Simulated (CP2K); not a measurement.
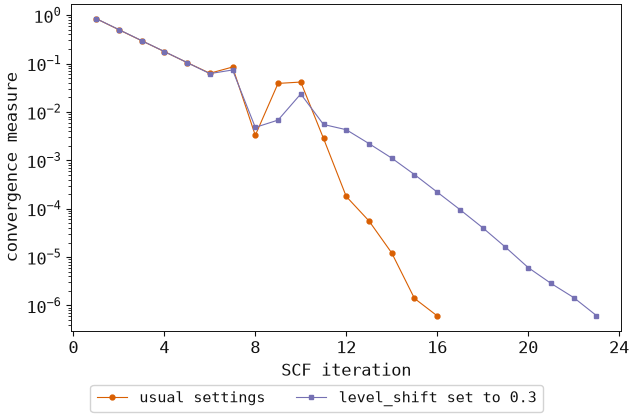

Two SCF runs that differ in one setting.
System: C₂H₉AlNP (SMILES CN(P)[CH2][AlH2]).
Method: CP2K 2026.2, RHF MNDOD.

Q: How did each SCF end?

A: “usual settings” converged in 16 iterations. “level_shift set to 0.3” converged in 23 iterations. A level shift pushes the empty orbitals up, which shortens each step: safer, but slower. Both end at the same energy within 1 meV.

Cost: of two timed runs behind this (inputs of 14 atoms), the shorter took 0.88 s of wall time and the longer 0.89 s, on one thread of Intel Xeon 6975P-C (Granite Rapids). The hosts were shared with other jobs.
